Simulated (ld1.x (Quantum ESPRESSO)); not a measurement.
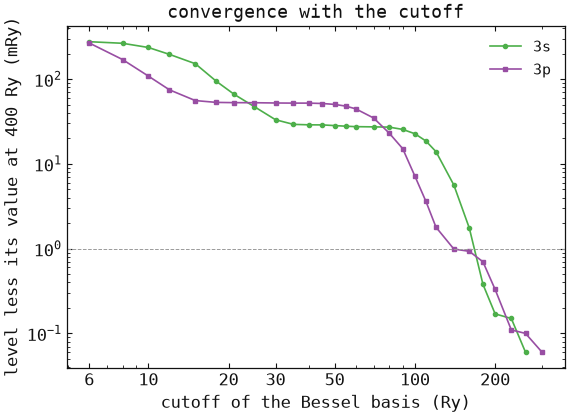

**Figure 1.** The pseudo-atom Hamiltonian at the reference potential is diagonalised in spherical Bessel functions (20 bohr box) up to the cutoff. Curves: distance of each valence level from its value at 400 Ry.

- Cutoffs from which each level stays within 1 mRy: 3s: 180 Ry; 3p: 140 Ry.
- Hardest occupied shell: 3s: its level needs 180 Ry to come within 1 mRy, against 140 Ry for 3p.
- Cutoffs for 10 and 1 mRy in the occupation-weighted sum of levels: 160 Ry and 230 Ry, on the ladder of cutoffs that was run.

## Run report: Ar, pseudopotential generation

Argon (Ar, Z = 18), core [Ne], reference valence 3s2 3p5.5 (an ion of charge +0.5), valence charge 8. Computed at this level: RRKJ potential, PW91, non-relativistic, made with ld1.x (Quantum ESPRESSO) 7.5.

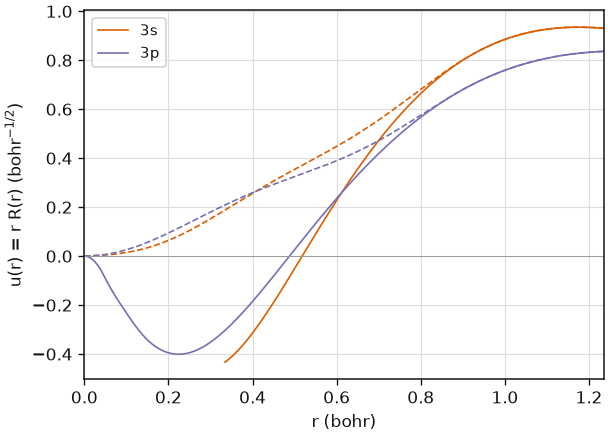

**Figure 2.** All-electron valence functions (solid) with their pseudo partners (dashed). The innermost oscillations of some all-electron curves aren't drawn. Reference configuration 3s2 3p5.5.

- Matching radii: 3s at 0.95 bohr; 3p at 0.95 bohr. The curves merge smoothly, so the plot gives these only roughly.
- Nodes of the pseudo-waves: 3s has no node; 3p has no node.

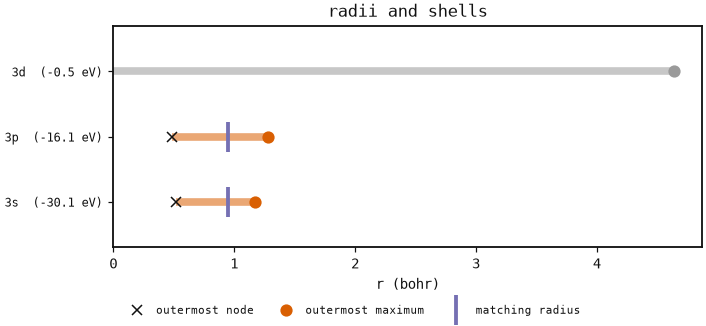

**Figure 3.** Outer shells of the all-electron reference atom: each bar runs from the outermost node (or the nucleus) to the outermost maximum of u(r); the tick is the radius chosen for the pseudo-wave. Shells without a tick have no pseudo-wave of their own. Levels, nodes and maxima are from ld1.x, non-relativistic.

- Radii against the shells: 3s: 0.95 bohr, between node and maximum; 3p: 0.95 bohr, between node and maximum.

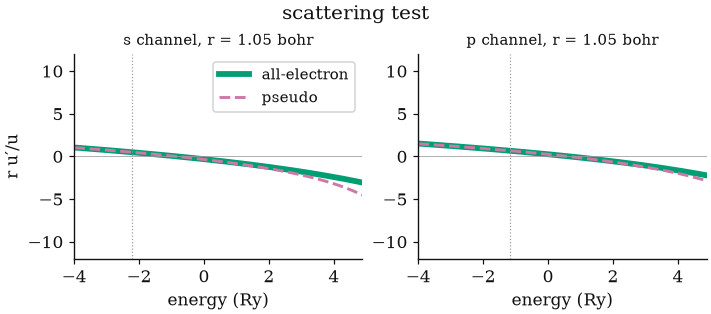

**Figure 4.** Logarithmic derivatives r u′/u at the test radius against energy, all-electron atom (solid) and pseudo-atom (dashed). Here u = r R(r). The dotted line marks the reference energy of the channel.

- Poles, where the radial function vanishes at the test radius: s: all-electron at no energy in the range, pseudo at no energy in the range; p: all-electron at no energy in the range, pseudo at no energy in the range.
- Ghost states: the plot shows none: pseudo and all-electron curves have the same branches in all channels drawn. The separate test gives: no ghost state below the valence levels in the s, p, d, f channels.
- Zeros of the logarithmic derivative: s: all-electron -0.8 Ry, pseudo -0.9 Ry; p: all-electron 0.6 Ry, pseudo 0.6 Ry.

Input and output of the run follow.

### Input file
```
 &input
   title='Ar', zed=18., rel=0, dft='PW91', iswitch=3,
   config='[Ne] 3s2 3p5.5',
   nld=2, rlderiv=1.05, eminld=-4.0, emaxld=5.0, deld=0.02
 /
 &inputp
   pseudotype=2, tm=.false., rho0=0.001, lloc=1,
   nlcc=.true.,
   file_pseudopw='Ar.UPF', file_wfcaegen='ae.wfc', file_wfcncgen='nc.wfc', file_beta='beta', file_chi='chi'
 /
2
3S  1  0   2.00   0.00  0.95  0.95  0.0
3P  2  1   5.50   0.00  0.95  0.95  0.0
 &test
   configts(1)='3s2 3p5.5'
 /
```

### Input of the test run
```
 &input
   title='Ar', zed=18., rel=0, dft='PW91', iswitch=2,
   config='[Ne] 3s2 3p5.5'
 /
 &test
   file_pseudo='Ar.UPF', nconf=7,
   configts(1)='3s2 3p5.5',
   configts(2)='3s2 3p6',
   configts(3)='3s2 3p5',
   configts(4)='3s2 3p4',
   configts(5)='3s1 3p6',
   configts(6)='3s2 3p2',
   configts(7)='3s2 3p3'
 /
```

Command:
```bash
ld1.x < Ar.in > Ar.out
```

### The program's output
```
     Program LD1 v.7.5
     --------------------------- All-electron run ----------------------------

     Ar

     atomic number is 18.00
     dft =PW91   lsd =0 sic =0 latt =0  beta=0.20 tr2=1.0E-14
     Exchange-correlation= PW91
                           (   1   4   2   2   0   0   0)
     mesh =1161 r(mesh) = 100.44680 a.u. xmin = -7.00 dx = 0.01250
     1 Ry =  13.60569312 eV

     n l     nl                  e(Ry)          e(Ha)          e(eV)
     1 0     1S 1( 2.00)      -228.9070      -114.4535     -3114.4386
     2 0     2S 1( 2.00)       -22.1587       -11.0793      -301.4843
     2 1     2P 1( 6.00)       -17.3950        -8.6975      -236.6715
     3 0     3S 1( 2.00)        -2.2127        -1.1063       -30.1053
     3 1     3P 1( 5.50)        -1.1810        -0.5905       -16.0683

     final scf error:  9.0E-15 reached in  25 iterations

     Etot =   -1054.595252 Ry,    -527.297626 Ha,  -14348.499367 eV

     Ekin =    1053.359371 Ry,     526.679686 Ha,   14331.684356 eV
     Encl =   -2501.736801 Ry,   -1250.868400 Ha,  -34037.863186 eV
     Eh   =     455.162945 Ry,     227.581473 Ha,    6192.807355 eV
     Exc  =     -61.380768 Ry,     -30.690384 Ha,    -835.127892 eV

     normalization and overlap integrals

     s(1S/1S) =  1.000000  <r> =   0.0862  <r2> =    0.0100  r(max) =   0.0563
     s(2S/2S) =  1.000000  <r> =   0.4164  <r2> =    0.2057  r(max) =   0.3403
     s(2P/2P) =  1.000000  <r> =   0.3773  <r2> =    0.1769  r(max) =   0.2821
     s(3S/3S) =  1.000000  <r> =   1.3933  <r2> =    2.2529  r(max) =   1.1731
     s(3P/3P) =  1.000000  <r> =   1.6044  <r2> =    3.0751  r(max) =   1.2803

     ------------------------ End of All-electron run ------------------------

     --------------------- Generating NC pseudopotential ---------------------

      Generating local pot.: lloc=1, matching radius rcloc =   0.9500

      Computing core charge for nlcc:

       r > 0.72 : true rho core
       r < 0.72 : rho core = a sin(br)/r    a=   9.74  b=   3.73

      Integrated core pseudo-charge :   2.43

      Wfc   3S  rcut= 0.960  Estimated cut-off energy=       44.25 Ry
      Using 4 Bessel functions for this wfc, rho(0) = 0.001
      This function has    0 nodes for 0 < r <    0.960

     ------------------- End of pseudopotential generation -------------------

     --------------------------- All-electron run ----------------------------

     Ar

     atomic number is 18.00
     dft =PW91   lsd =0 sic =0 latt =0  beta=0.20 tr2=1.0E-14
     Exchange-correlation= PW91
                           (   1   4   2   2   0   0   0)
     mesh =1161 r(mesh) = 100.44680 a.u. xmin = -7.00 dx = 0.01250
     1 Ry =  13.60569312 eV

     n l     nl                  e(Ry)          e(Ha)          e(eV)
     1 0     1S 1( 2.00)      -228.9070      -114.4535     -3114.4386
     2 0     2S 1( 2.00)       -22.1587       -11.0793      -301.4843
     2 1     2P 1( 6.00)       -17.3950        -8.6975      -236.6715
     3 0     3S 1( 2.00)        -2.2127        -1.1063       -30.1053
     3 1     3P 1( 5.50)        -1.1810        -0.5905       -16.0683

     final scf error:  9.0E-15 reached in  25 iterations

     Etot =   -1054.595252 Ry,    -527.297626 Ha,  -14348.499367 eV

     Ekin =    1053.359371 Ry,     526.679686 Ha,   14331.684356 eV
     Encl =   -2501.736801 Ry,   -1250.868400 Ha,  -34037.863186 eV
     Eh   =     455.162945 Ry,     227.581473 Ha,    6192.807355 eV
     Exc  =     -61.380768 Ry,     -30.690384 Ha,    -835.127892 eV

     normalization and overlap integrals

     s(1S/1S) =  1.000000  <r> =   0.0862  <r2> =    0.0100  r(max) =   0.0563
     s(2S/2S) =  1.000000  <r> =   0.4164  <r2> =    0.2057  r(max) =   0.3403
     s(2P/2P) =  1.000000  <r> =   0.3773  <r2> =    0.1769  r(max) =   0.2821
     s(3S/3S) =  1.000000  <r> =   1.3933  <r2> =    2.2529  r(max) =   1.1731
     s(3P/3P) =  1.000000  <r> =   1.6044  <r2> =    3.0751  r(max) =   1.2803

     ------------------------ End of All-electron run ------------------------

     Computing logarithmic derivative in   1.05485
     Computing logarithmic derivative in   1.05485
     Computing the partial wave expansion
     R is outside the sphere for l=    0 j= 0.00
       no projector for channel:   1

     ---------------------- Testing the pseudopotential ----------------------

     Ar

     atomic number is 18.00   valence charge is  8.00
     dft =PW91   lsd =0 sic =0 latt =0  beta=0.20 tr2=1.0E-14
     mesh =1161 r(mesh) = 100.44680 xmin = -7.00 dx = 0.01250

     n l     nl             e AE (Ry)        e PS (Ry)    De AE-PS (Ry)
     1 0     3S   1( 2.00)       -2.21270       -2.21270        0.00000
     2 1     3P   1( 5.50)       -1.18100       -1.18100       -0.00000

     eps = 4.3E-15  iter = 23

     Etot =   -1054.595252 Ry,    -527.297626 Ha,  -14348.499367 eV
     Etotps =   -46.186725 Ry,     -23.093362 Ha,    -628.402405 eV

     Ekin =      15.436234 Ry,       7.718117 Ha,     210.020669 eV
     Encl =     -83.594141 Ry,     -41.797071 Ha,   -1137.356233 eV
     Ehrt =      32.810679 Ry,      16.405340 Ha,     446.412032 eV
     Ecxc =     -11.868540 Ry,      -5.934270 Ha,    -161.479714 eV
     (Ecc =      -4.300550 Ry,      -2.150275 Ha,     -58.511963 eV)
     Epseu=       1.029043 Ry,       0.514521 Ha,      14.000841 eV

     ---------------------- End of pseudopotential test ----------------------
```

### Output of the test run (extracts)
```
     ---------------------- Testing the pseudopotential ----------------------

     Ar

     atomic number is 18.00   valence charge is  8.00
     dft =PW91   lsd =0 sic =0 latt =0  beta=0.20 tr2=1.0E-14
     mesh =1161 r(mesh) = 100.44680 xmin = -7.00 dx = 0.01250

     n l     nl             e AE (Ry)        e PS (Ry)    De AE-PS (Ry)
     1 0     3S   1( 2.00)       -2.21270       -2.21270        0.00000
     2 1     3P   1( 5.50)       -1.18100       -1.18100       -0.00000

     eps = 6.6E-15  iter = 15

     Etot =   -1054.595252 Ry,    -527.297626 Ha,  -14348.499368 eV
     Etotps =   -46.186724 Ry,     -23.093362 Ha,    -628.402394 eV

     Ekin =      15.436235 Ry,       7.718118 Ha,     210.020678 eV
     Encl =     -83.594141 Ry,     -41.797071 Ha,   -1137.356230 eV
     Ehrt =      32.810679 Ry,      16.405339 Ha,     446.412029 eV
     Ecxc =     -11.868540 Ry,      -5.934270 Ha,    -161.479713 eV
     (Ecc =      -4.300550 Ry,      -2.150275 Ha,     -58.511963 eV)
     Epseu=       1.029043 Ry,       0.514521 Ha,      14.000841 eV

     ---------------------- End of pseudopotential test ----------------------

     ---------------------- Testing the pseudopotential ----------------------

     Ar

     atomic number is 18.00   valence charge is  8.00
     dft =PW91   lsd =0 sic =0 latt =0  beta=0.20 tr2=1.0E-14
     mesh =1161 r(mesh) = 100.44680 xmin = -7.00 dx = 0.01250

     n l     nl             e AE (Ry)        e PS (Ry)    De AE-PS (Ry)
     1 0     3S   1( 2.00)       -1.77197       -1.77239        0.00042
     2 1     3P   1( 6.00)       -0.76030       -0.76061        0.00031

     eps = 2.2E-15  iter = 16

     Etot =   -1055.079248 Ry,    -527.539624 Ha,  -14355.084472 eV
     Etotps =   -46.670810 Ry,     -23.335405 Ha,    -634.988721 eV
     dEtot_ae =      -0.483996 Ry
     dEtot_ps =      -0.484086 Ry,   Delta E=       0.000090 Ry

     Ekin =      15.785349 Ry,       7.892674 Ha,     214.770613 eV
     Encl =     -87.424135 Ry,     -43.712068 Ha,   -1189.465954 eV
     Ehrt =      36.222918 Ry,      18.111459 Ha,     492.837907 eV
     Ecxc =     -12.251250 Ry,      -6.125625 Ha,    -166.686743 eV
     (Ecc =      -4.300550 Ry,      -2.150275 Ha,     -58.511963 eV)
     Epseu=       0.996308 Ry,       0.498154 Ha,      13.555456 eV

     ---------------------- End of pseudopotential test ----------------------

     ---------------------- Testing the pseudopotential ----------------------

     Ar

     atomic number is 18.00   valence charge is  8.00
     dft =PW91   lsd =0 sic =0 latt =0  beta=0.20 tr2=1.0E-14
     mesh =1161 r(mesh) = 100.44680 xmin = -7.00 dx = 0.01250

     n l     nl             e AE (Ry)        e PS (Ry)    De AE-PS (Ry)
     1 0     3S   1( 2.00)       -2.68323       -2.68250       -0.00073
     2 1     3P   1( 5.00)       -1.63147       -1.63087       -0.00060

     eps = 1.0E-14  iter = 12

     Etot =   -1053.893295 Ry,    -526.946647 Ha,  -14338.948753 eV
     Etotps =   -45.484906 Ry,     -22.742453 Ha,    -618.853679 eV
     dEtot_ae =       0.701957 Ry
     dEtot_ps =       0.701818 Ry,   Delta E=       0.000140 Ry

     Ekin =      14.970574 Ry,       7.485287 Ha,     203.685038 eV
     Encl =     -79.457100 Ry,     -39.728550 Ha,   -1081.068913 eV
     Ehrt =      29.385634 Ry,      14.692817 Ha,     399.811923 eV
     Ecxc =     -11.452080 Ry,      -5.726040 Ha,    -155.813484 eV
     (Ecc =      -4.300550 Ry,      -2.150275 Ha,     -58.511963 eV)
     Epseu=       1.068064 Ry,       0.534032 Ha,      14.531757 eV

     ---------------------- End of pseudopotential test ----------------------

     ---------------------- Testing the pseudopotential ----------------------

     Ar

     atomic number is 18.00   valence charge is  8.00
     dft =PW91   lsd =0 sic =0 latt =0  beta=0.20 tr2=1.0E-14
     mesh =1161 r(mesh) = 100.44680 xmin = -7.00 dx = 0.01250

     n l     nl             e AE (Ry)        e PS (Ry)    De AE-PS (Ry)
     1 0     3S   1( 2.00)       -3.70017       -3.69691       -0.00326
     2 1     3P   1( 4.00)       -2.60934       -2.60651       -0.00284

     eps = 5.3E-15  iter =  9

     Etot =   -1051.780907 Ry,    -525.890454 Ha,  -14310.208254 eV
     Etotps =   -43.374116 Ry,     -21.687058 Ha,    -590.134907 eV
     dEtot_ae =       2.814345 Ry
     dEtot_ps =       2.812608 Ry,   Delta E=       0.001737 Ry

     Ekin =      13.686200 Ry,       6.843100 Ha,     186.210237 eV
     Encl =     -70.390399 Ry,     -35.195199 Ha,    -957.710163 eV
     Ehrt =      22.705029 Ry,      11.352514 Ha,     308.917654 eV
     Ecxc =     -10.539301 Ry,      -5.269651 Ha,    -143.394498 eV
     (Ecc =      -4.300550 Ry,      -2.150275 Ha,     -58.511963 eV)
     Epseu=       1.164355 Ry,       0.582178 Ha,      15.841862 eV

     ---------------------- End of pseudopotential test ----------------------

     ---------------------- Testing the pseudopotential ----------------------

     Ar

     atomic number is 18.00   valence charge is  8.00
     dft =PW91   lsd =0 sic =0 latt =0  beta=0.20 tr2=1.0E-14
     mesh =1161 r(mesh) = 100.44680 xmin = -7.00 dx = 0.01250

     n l     nl             e AE (Ry)        e PS (Ry)    De AE-PS (Ry)
     1 0     3S   1( 1.00)       -2.72747       -2.72624       -0.00122
     2 1     3P   1( 6.00)       -1.67055       -1.66967       -0.00088

     eps = 2.7E-15  iter = 16

     Etot =   -1052.838916 Ry,    -526.419458 Ha,  -14324.603195 eV
     Etotps =   -44.430771 Ry,     -22.215385 Ha,    -604.511429 eV
     dEtot_ae =       1.756336 Ry
     dEtot_ps =       1.755954 Ry,   Delta E=       0.000383 Ry

     Ekin =      16.309687 Ry,       8.154844 Ha,     221.904597 eV
     Encl =     -78.987358 Ry,     -39.493679 Ha,   -1074.677748 eV
     Ehrt =      29.086737 Ry,      14.543368 Ha,     395.745212 eV
     Ecxc =     -11.382213 Ry,      -5.691106 Ha,    -154.862895 eV
     (Ecc =      -4.300550 Ry,      -2.150275 Ha,     -58.511963 eV)
     Epseu=       0.542376 Ry,       0.271188 Ha,       7.379406 eV

     ---------------------- End of pseudopotential test ----------------------

     ---------------------- Testing the pseudopotential ----------------------

     Ar

     atomic number is 18.00   valence charge is  8.00
     dft =PW91   lsd =0 sic =0 latt =0  beta=0.20 tr2=1.0E-14
     mesh =1161 r(mesh) = 100.44680 xmin = -7.00 dx = 0.01250

     n l     nl             e AE (Ry)        e PS (Ry)    De AE-PS (Ry)
     1 0     3S   1( 2.00)       -5.98079       -5.96815       -0.01264  !
     2 1     3P   1( 2.00)       -4.82041       -4.80874       -0.01167  !

     eps = 6.1E-15  iter =  9

     Etot =   -1044.402610 Ry,    -522.201305 Ha,  -14209.821403 eV
     Etotps =   -36.009460 Ry,     -18.004730 Ha,    -489.933660 eV
     dEtot_ae =      10.192642 Ry
     dEtot_ps =      10.177264 Ry,   Delta E=       0.015378 Ry

     Ekin =       9.664145 Ry,       4.832072 Ha,     131.487391 eV
     Encl =     -49.638402 Ry,     -24.819201 Ha,    -675.364868 eV
     Ehrt =      11.028910 Ry,       5.514455 Ha,     150.055967 eV
     Ecxc =      -8.500362 Ry,      -4.250181 Ha,    -115.653323 eV
     (Ecc =      -4.300550 Ry,      -2.150275 Ha,     -58.511963 eV)
     Epseu=       1.436250 Ry,       0.718125 Ha,      19.541173 eV

     ---------------------- End of pseudopotential test ----------------------

     ---------------------- Testing the pseudopotential ----------------------

     Ar

     atomic number is 18.00   valence charge is  8.00
     dft =PW91   lsd =0 sic =0 latt =0  beta=0.20 tr2=1.0E-14
     mesh =1161 r(mesh) = 100.44680 xmin = -7.00 dx = 0.01250

     n l     nl             e AE (Ry)        e PS (Ry)    De AE-PS (Ry)
     1 0     3S   1( 2.00)       -4.80361       -4.79630       -0.00731  !
     2 1     3P   1( 3.00)       -3.67629       -3.66970       -0.00659  !

     eps = 5.3E-15  iter =  9

     Etot =   -1048.644968 Ry,    -524.322484 Ha,  -14267.541635 eV
     Etotps =   -40.242770 Ry,     -20.121385 Ha,    -547.530774 eV
     dEtot_ae =       5.950284 Ry
     dEtot_ps =       5.943954 Ry,   Delta E=       0.006329 Ry

     Ekin =      11.922467 Ry,       5.961234 Ha,     162.213429 eV
     Encl =     -60.410542 Ry,     -30.205271 Ha,    -821.927297 eV
     Ehrt =      16.506051 Ry,       8.253025 Ha,     224.576258 eV
     Ecxc =      -9.546653 Ry,      -4.773326 Ha,    -129.888825 eV
     (Ecc =      -4.300550 Ry,      -2.150275 Ha,     -58.511963 eV)
     Epseu=       1.285907 Ry,       0.642954 Ha,      17.495661 eV

     ---------------------- End of pseudopotential test ----------------------
```

### Results in brief

- outcome: generated
- cutoffs needed: 160 Ry and 230 Ry (the cutoffs, on a coarse ladder, from which the occupation-weighted sum of valence levels, in a spherical-Bessel basis at the reference potential, stays within 10 and 1 mRy of its value at 400 Ry); ghost states and empty shells don't enter this sum
- ghost test: no ghost state below the valence levels in the s, p, d, f channels (spherical-Bessel basis up to 400 Ry, 20 bohr box)
- largest excitation error: +209 meV (all-electron minus pseudo) for 3s2 3p2, out of 6 test configurations
- range over which the phases arctan(r u′/u) at the test radius agree within 0.05 rad (a looser test near the poles than one of phase shifts): s: up to about 0.8 Ry; p: up to about 1.6 Ry
- hardware: 1 CPU thread, shared host
- wall time: 1.6 s
